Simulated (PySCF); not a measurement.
# C₃H₅GeNO: core binding energies at several levels of theory, part 2 of 4

PySCF 2.14.0. Atoms count from 0.

## (5) Core-electron binding energies: PBE0, X2C

The job: settings as JSON, then the geometry in Å.

```
{"job": {"kind": "xps", "xc": "PBE0"}, "charge": 0, "multiplicity": 1}
Ge    -1.974474    -0.126314    -0.169813
C     -0.030881    -0.089670    -0.145153
C      0.888419     0.403716     0.739519
C      2.132383     0.100086     0.124734
N      1.968029    -0.516898    -1.015447
O      0.623291    -0.634936    -1.184039
H     -2.445286     0.486801     1.156519
H     -2.454133    -1.578865    -0.297094
H     -2.481972     0.702319    -1.358592
H      0.704371     0.905830     1.685588
H      3.143027     0.311080     0.475226
```

Method: delta-SCF UKS PBE0, pcX-2 on the ionised atom, pcseg-1 elsewhere, spin-free X2C.

Standard output:

```text
ground state, core basis on atom 1 (C), 153 functions
  cycle   1  E = -2340.75368517  |g| = 3.34e-01
  cycle   2  E = -2340.75064311  |g| = 3.76e-01
  cycle   3  E = -2340.77581514  |g| = 1.14e-01
  cycle   4  E = -2340.77784472  |g| = 3.78e-02
  cycle   5  E = -2340.77817159  |g| = 1.05e-02
  cycle   6  E = -2340.77819752  |g| = 3.91e-03
  cycle   7  E = -2340.77820077  |g| = 7.78e-04
  cycle   8  E = -2340.77820153  |g| = 3.62e-04
  E(ground) = -2340.78124066 Eh
hole in C 1s of atom 1
  cycle   1  E = -2329.48304741  |g| = 1.53e+00
  cycle   2  E = -2328.12708633  |g| = 2.29e+00
  cycle   3  E = -2329.91265736  |g| = 5.83e-01
  cycle   4  E = -2329.99401146  |g| = 4.06e-01
  cycle   5  E = -2330.06289735  |g| = 9.55e-02
  cycle   6  E = -2330.06643627  |g| = 2.02e-02
  cycle   7  E = -2330.06664151  |g| = 7.45e-03
  cycle   8  E = -2330.06667689  |g| = 6.68e-03
  cycle   9  E = -2330.06671207  |g| = 2.24e-03
  cycle  10  E = -2330.06673745  |g| = 1.62e-03
  cycle  11  E = -2330.06674191  |g| = 6.18e-04
  cycle  12  E = -2330.06674330  |g| = 1.91e-04
  E(ion) = -2330.06981298 Eh   <S^2> = 0.7847   hole on atom = 1.000   binding energy = 291.473 eV
ground state, core basis on atom 2 (C), 153 functions
  cycle   1  E = -2340.77333417  |g| = 6.46e-02
  cycle   2  E = -2340.77292974  |g| = 5.02e-02
  cycle   3  E = -2340.77324486  |g| = 3.49e-02
  cycle   4  E = -2340.77353323  |g| = 8.00e-03
  cycle   5  E = -2340.77354577  |g| = 6.84e-04
  cycle   6  E = -2340.77354430  |g| = 1.99e-04
  E(ground) = -2340.77666940 Eh
hole in C 1s of atom 2
  cycle   1  E = -2329.53100623  |g| = 1.52e+00
  cycle   2  E = -2328.85581229  |g| = 1.84e+00
  cycle   3  E = -2329.98021923  |g| = 5.21e-01
  cycle   4  E = -2330.03625248  |g| = 3.87e-01
  cycle   5  E = -2330.10026902  |g| = 5.25e-02
  cycle   6  E = -2330.10126892  |g| = 1.88e-02
  cycle   7  E = -2330.10144673  |g| = 5.88e-03
  cycle   8  E = -2330.10146533  |g| = 2.28e-03
  cycle   9  E = -2330.10147281  |g| = 9.69e-04
  cycle  10  E = -2330.10147521  |g| = 6.35e-04
  cycle  11  E = -2330.10147555  |g| = 3.86e-04
  E(ion) = -2330.10453916 Eh   <S^2> = 0.7676   hole on atom = 1.000   binding energy = 290.403 eV
ground state, core basis on atom 3 (C), 153 functions
  cycle   1  E = -2340.77556042  |g| = 6.13e-02
  cycle   2  E = -2340.77550829  |g| = 2.66e-02
  cycle   3  E = -2340.77554343  |g| = 2.36e-02
  cycle   4  E = -2340.77566584  |g| = 5.62e-03
  cycle   5  E = -2340.77567201  |g| = 4.26e-04
  E(ground) = -2340.77887494 Eh
hole in C 1s of atom 3
  cycle   1  E = -2329.51174424  |g| = 1.52e+00
  cycle   2  E = -2328.80627072  |g| = 1.87e+00
  cycle   3  E = -2329.95177704  |g| = 5.31e-01
  cycle   4  E = -2330.01686172  |g| = 3.70e-01
  cycle   5  E = -2330.07029539  |g| = 7.69e-02
  cycle   6  E = -2330.07216370  |g| = 3.23e-02
  cycle   7  E = -2330.07260213  |g| = 1.33e-02
  cycle   8  E = -2330.07270126  |g| = 3.47e-03
  cycle   9  E = -2330.07271886  |g| = 2.17e-03
  cycle  10  E = -2330.07272728  |g| = 1.32e-03
  cycle  11  E = -2330.07273307  |g| = 4.62e-04
  E(ion) = -2330.07586080 Eh   <S^2> = 0.7722   hole on atom = 1.000   binding energy = 291.244 eV
ground state, core basis on atom 4 (N), 153 functions
  cycle   1  E = -2340.78688951  |g| = 7.82e-02
  cycle   2  E = -2340.78629520  |g| = 6.15e-02
  cycle   3  E = -2340.78660635  |g| = 4.84e-02
  cycle   4  E = -2340.78711973  |g| = 5.81e-03
  cycle   5  E = -2340.78712628  |g| = 8.78e-04
  cycle   6  E = -2340.78712620  |g| = 2.80e-04
  E(ground) = -2340.79028549 Eh
hole in N 1s of atom 4
  cycle   1  E = -2325.17081646  |g| = 1.86e+00
  cycle   2  E = -2322.83469449  |g| = 2.80e+00
  cycle   3  E = -2325.57897946  |g| = 8.14e-01
  cycle   4  E = -2325.77434891  |g| = 5.36e-01
  cycle   5  E = -2325.87773515  |g| = 1.48e-01
  cycle   6  E = -2325.88475808  |g| = 7.11e-02
  cycle   7  E = -2325.88730225  |g| = 1.09e-02
  cycle   8  E = -2325.88737321  |g| = 4.72e-03
  cycle   9  E = -2325.88738646  |g| = 2.24e-03
  cycle  10  E = -2325.88739517  |g| = 1.03e-03
  cycle  11  E = -2325.88739404  |g| = 3.08e-04
  E(ion) = -2325.89049467 Eh   <S^2> = 0.7706   hole on atom = 1.000   binding energy = 405.444 eV
ground state, core basis on atom 5 (O), 153 functions
  cycle   1  E = -2340.80241717  |g| = 9.70e-02
  cycle   2  E = -2340.80150420  |g| = 8.14e-02
  cycle   3  E = -2340.80212690  |g| = 5.69e-02
  cycle   4  E = -2340.80274255  |g| = 5.15e-03
  cycle   5  E = -2340.80274962  |g| = 7.80e-04
  cycle   6  E = -2340.80275009  |g| = 3.76e-04
  E(ground) = -2340.80599180 Eh
hole in O 1s of atom 5
  cycle   1  E = -2320.12987505  |g| = 2.24e+00
  cycle   2  E = -2319.28381345  |g| = 2.44e+00
  cycle   3  E = -2320.78979358  |g| = 6.30e-01
  cycle   4  E = -2320.85935911  |g| = 4.61e-01
  cycle   5  E = -2320.96620915  |g| = 7.63e-02
  cycle   6  E = -2320.96821854  |g| = 1.73e-02
  cycle   7  E = -2320.96833163  |g| = 8.83e-03
  cycle   8  E = -2320.96836608  |g| = 3.54e-03
  cycle   9  E = -2320.96837243  |g| = 7.05e-04
  cycle  10  E = -2320.96837325  |g| = 2.63e-04
  E(ion) = -2320.97158678 Eh   <S^2> = 0.7614   hole on atom = 1.000   binding energy = 539.722 eV
```

It took 47 s on 1 thread of Arm Neoverse V2, shared host; peak memory 0.6 GiB.

Binding energies by hole, beside the orbital energy of the ground state; the difference holds orbital relaxation and, for a density functional, its self-interaction error:

```
     hole  stands for                                          environment  ΔSCF (eV)  −ε (eV)   ⟨S²⟩
C1s on C1          C1  substituted aromatic carbon next to the ring oxygen     291.47    280.4  0.785
C1s on C2          C2                                          aromatic CH     290.40    278.9  0.768
C1s on C3          C3                  aromatic CH next to a ring nitrogen     291.24    279.5  0.772
N1s on N4          N4                   pyridine-type nitrogen of an azole     405.44    393.1  0.771
O1s on O5          O5                                 aromatic ring oxygen     539.72    525.7  0.761
```

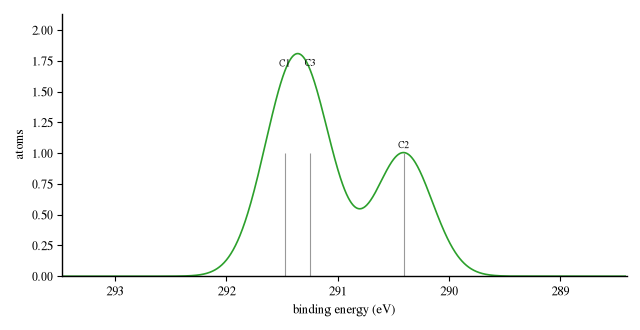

The C1s photoelectron lines, weighted by the number of atoms. Lines are broadened to a width of 0.60 eV (Gaussian).

## (6) X-ray photoelectron lines: PBE, X2C

Same as in step 5 but for these lines:

```diff
@@ -1,2 +1,2 @@
-{"job": {"kind": "xps", "xc": "PBE0"}, "charge": 0, "multiplicity": 1}
+{"job": {"kind": "xps", "xc": "PBE"}, "charge": 0, "multiplicity": 1}
 Ge    -1.974474    -0.126314    -0.169813
```

Method: delta-SCF UKS PBE, pcX-2 on the ionised atom, pcseg-1 elsewhere, spin-free X2C.

Standard output:

```text
ground state, core basis on atom 1 (C), 153 functions
  cycle   1  E = -2340.69739035  |g| = 4.14e-01
  cycle   2  E = -2340.64651071  |g| = 6.42e-01
  cycle   3  E = -2340.72857879  |g| = 1.96e-01
  cycle   4  E = -2340.73484735  |g| = 8.34e-02
  cycle   5  E = -2340.73652552  |g| = 2.01e-02
  cycle   6  E = -2340.73661454  |g| = 6.92e-03
  cycle   7  E = -2340.73662765  |g| = 1.54e-03
  cycle   8  E = -2340.73662605  |g| = 5.48e-04
  cycle   9  E = -2340.73662679  |g| = 2.97e-04
  E(ground) = -2340.74081837 Eh
hole in C 1s of atom 1
  cycle   1  E = -2329.45974572  |g| = 1.54e+00
  cycle   2  E = -2326.42711504  |g| = 3.05e+00
  cycle   3  E = -2329.62397088  |g| = 9.76e-01
  cycle   4  E = -2329.83443336  |g| = 6.96e-01
  cycle   5  E = -2330.02647432  |g| = 2.09e-01
  cycle   6  E = -2330.03634068  |g| = 1.24e-01
  cycle   7  E = -2330.04167992  |g| = 6.47e-02
  cycle   8  E = -2330.04377040  |g| = 1.05e-02
  cycle   9  E = -2330.04381710  |g| = 3.43e-03
  cycle  10  E = -2330.04382242  |g| = 8.72e-04
  cycle  11  E = -2330.04382414  |g| = 2.88e-04
  E(ion) = -2330.04807183 Eh   <S^2> = 0.7702   hole on atom = 1.000   binding energy = 290.964 eV
ground state, core basis on atom 2 (C), 153 functions
  cycle   1  E = -2340.73233085  |g| = 7.95e-02
  cycle   2  E = -2340.73089444  |g| = 8.23e-02
  cycle   3  E = -2340.73146259  |g| = 6.67e-02
  cycle   4  E = -2340.73251160  |g| = 2.30e-02
  cycle   5  E = -2340.73261451  |g| = 1.94e-03
  cycle   6  E = -2340.73261530  |g| = 6.39e-04
  cycle   7  E = -2340.73261318  |g| = 2.17e-04
  E(ground) = -2340.73693787 Eh
hole in C 1s of atom 2
  cycle   1  E = -2329.50470546  |g| = 1.53e+00
  cycle   2  E = -2327.86955947  |g| = 2.40e+00
  cycle   3  E = -2329.77945606  |g| = 7.87e-01
  cycle   4  E = -2329.83824125  |g| = 7.19e-01
  cycle   5  E = -2330.07081642  |g| = 1.04e-01
  cycle   6  E = -2330.07378416  |g| = 6.99e-02
  cycle   7  E = -2330.07591980  |g| = 1.63e-02
  cycle   8  E = -2330.07604234  |g| = 4.79e-03
  cycle   9  E = -2330.07605295  |g| = 2.30e-03
  cycle  10  E = -2330.07605878  |g| = 5.85e-04
  cycle  11  E = -2330.07605967  |g| = 2.69e-04
  E(ion) = -2330.08030579 Eh   <S^2> = 0.7632   hole on atom = 1.000   binding energy = 289.982 eV
ground state, core basis on atom 3 (C), 153 functions
  cycle   1  E = -2340.73441358  |g| = 7.60e-02
  cycle   2  E = -2340.73402052  |g| = 4.81e-02
  cycle   3  E = -2340.73381751  |g| = 5.66e-02
  cycle   4  E = -2340.73447335  |g| = 1.97e-02
  cycle   5  E = -2340.73456425  |g| = 1.30e-03
  cycle   6  E = -2340.73456300  |g| = 5.10e-04
  cycle   7  E = -2340.73456288  |g| = 1.95e-04
  E(ground) = -2340.73897152 Eh
hole in C 1s of atom 3
  cycle   1  E = -2329.48790271  |g| = 1.53e+00
  cycle   2  E = -2326.50901462  |g| = 2.56e+00
  cycle   3  E = -2329.52921286  |g| = 9.16e-01
  cycle   4  E = -2329.78015603  |g| = 7.85e-01
  cycle   5  E = -2330.01525322  |g| = 2.64e-01
  cycle   6  E = -2330.03445630  |g| = 1.76e-01
  cycle   7  E = -2330.04976113  |g| = 5.55e-02
  cycle   8  E = -2330.05092988  |g| = 2.50e-02
  cycle   9  E = -2330.05116655  |g| = 7.49e-03
  cycle  10  E = -2330.05119416  |g| = 1.41e-03
  cycle  11  E = -2330.05119421  |g| = 4.25e-04
  E(ion) = -2330.05551107 Eh   <S^2> = 0.7644   hole on atom = 1.000   binding energy = 290.712 eV
ground state, core basis on atom 4 (N), 153 functions
  cycle   1  E = -2340.74525743  |g| = 9.66e-02
  cycle   2  E = -2340.74305558  |g| = 1.06e-01
  cycle   3  E = -2340.74359943  |g| = 9.27e-02
  cycle   4  E = -2340.74552183  |g| = 1.58e-02
  cycle   5  E = -2340.74557378  |g| = 2.04e-03
  cycle   6  E = -2340.74557359  |g| = 7.71e-04
  cycle   7  E = -2340.74557779  |g| = 2.75e-04
  E(ground) = -2340.74991190 Eh
hole in N 1s of atom 4
  cycle   1  E = -2325.14709144  |g| = 1.88e+00
  cycle   2  E = -2320.45478190  |g| = 3.30e+00
  cycle   3  E = -2324.80409672  |g| = 1.46e+00
  cycle   4  E = -2325.56503983  |g| = 8.56e-01
  cycle   5  E = -2325.76372008  |g| = 4.32e-01
  cycle   6  E = -2325.82377323  |g| = 2.62e-01
  cycle   7  E = -2325.86131275  |g| = 4.13e-02
  cycle   8  E = -2325.86194149  |g| = 2.67e-02
  cycle   9  E = -2325.86224362  |g| = 4.09e-03
  cycle  10  E = -2325.86225080  |g| = 2.00e-03
  cycle  11  E = -2325.86225335  |g| = 5.79e-04
  cycle  12  E = -2325.86225421  |g| = 1.54e-04
  E(ion) = -2325.86652452 Eh   <S^2> = 0.7654   hole on atom = 1.000   binding energy = 404.998 eV
ground state, core basis on atom 5 (O), 153 functions
  cycle   1  E = -2340.76012170  |g| = 1.20e-01
  cycle   2  E = -2340.75716040  |g| = 1.34e-01
  cycle   3  E = -2340.75826381  |g| = 1.07e-01
  cycle   4  E = -2340.76047209  |g| = 1.72e-02
  cycle   5  E = -2340.76055001  |g| = 1.62e-03
  cycle   6  E = -2340.76054820  |g| = 9.61e-04
  cycle   7  E = -2340.76054932  |g| = 4.38e-04
  E(ground) = -2340.76499678 Eh
hole in O 1s of atom 5
  cycle   1  E = -2320.09948534  |g| = 2.26e+00
  cycle   2  E = -2317.87662862  |g| = 3.09e+00
  cycle   3  E = -2320.32391080  |g| = 1.09e+00
  cycle   4  E = -2320.49114558  |g| = 9.24e-01
  cycle   5  E = -2320.92579603  |g| = 1.67e-01
  cycle   6  E = -2320.93473668  |g| = 6.97e-02
  cycle   7  E = -2320.93504832  |g| = 6.44e-02
  cycle   8  E = -2320.93719769  |g| = 4.88e-03
  cycle   9  E = -2320.93721022  |g| = 1.71e-03
  cycle  10  E = -2320.93721158  |g| = 5.15e-04
  cycle  11  E = -2320.93721217  |g| = 1.40e-04
  E(ion) = -2320.94163353 Eh   <S^2> = 0.7589   hole on atom = 1.000   binding energy = 539.421 eV
```

It took 20 s on 1 thread of Arm Neoverse V2, shared host; peak memory 0.56 GiB.

Binding energies by hole, beside the orbital energy of the ground state; the difference holds orbital relaxation and, for a density functional, its self-interaction error:

```
     hole  stands for                                          environment  ΔSCF (eV)  −ε (eV)   ⟨S²⟩
C1s on C1          C1  substituted aromatic carbon next to the ring oxygen     290.96    271.0  0.770
C1s on C2          C2                                          aromatic CH     289.98    269.6  0.763
C1s on C3          C3                  aromatic CH next to a ring nitrogen     290.71    270.1  0.764
N1s on N4          N4                   pyridine-type nitrogen of an azole     405.00    382.0  0.765
O1s on O5          O5                                 aromatic ring oxygen     539.42    513.2  0.759
```

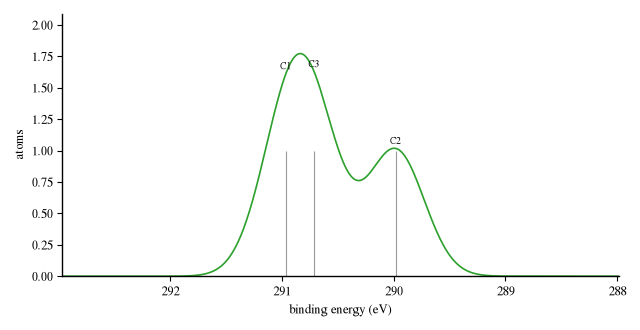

The C1s photoelectron lines, weighted by the number of atoms. Lines are broadened to a width of 0.60 eV (Gaussian).

(Continued in part 3 of 4.)
